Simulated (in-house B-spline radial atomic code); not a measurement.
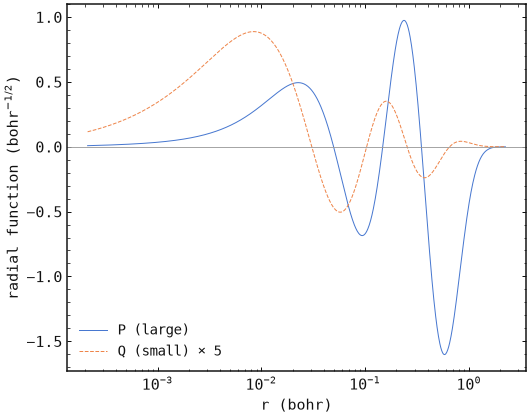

The Am³²⁺ ion; electrons: [Kr] 4d10 4f14 5s2 5p1 (open shells shared over both j by 2j + 1). Level of theory: Dirac-Hartree-Fock, average of configuration, Fermi nucleus, basis-set limit. Computed with an in-house B-spline radial code.

The plot shows the large and small radial components of one occupied spinor.

Question: Which spinor (n, l, j) is it?

Answer: It is 5p1/2. The spinor has κ = 1: the large component has l = 1 and 3 radial nodes (r = 0.0497, 0.148 and 0.349 bohr), the small one has l = 0. The small component carries 0.16 % of the norm; ⟨r⟩ = 0.592 bohr and the eigenvalue is −1123 eV. The nodes of P give n − l − 1 and its extent picks the shell; Q has as many nodes as P for κ < 0 and one more for κ > 0.

Timing: a run of the calculation behind this took 1.7 s on one thread (processor not recorded).
